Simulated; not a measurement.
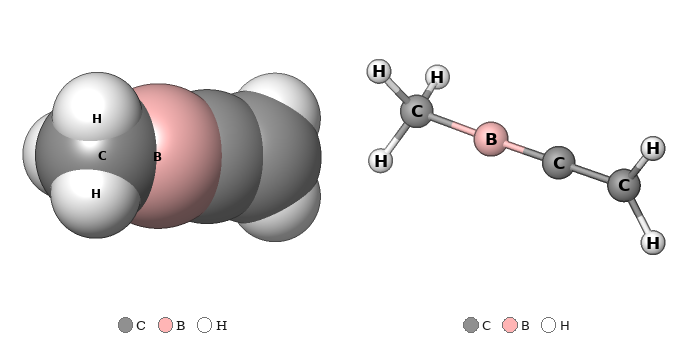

The same structure drawn twice, from different directions.

The geometry was computed by an optimisation with PBE0-D4/def2-TZVP. No frequency run is at hand to confirm it as a minimum.

**Which formula does it have?**

C3H5B, 9 atoms: 3 carbon, 5 hydrogen and 1 boron.

**Count the bonded pairs by element.**

5 C–H, 2 C–B, 1 C–C. Sticks follow a distance rule.

Cost: the PBE0-D4/def2-TZVP run behind this (9 atoms in its input) needed 23 s of wall time on 2 threads of Arm Neoverse V2. The host was shared, so the time is rough. The program was a development build.
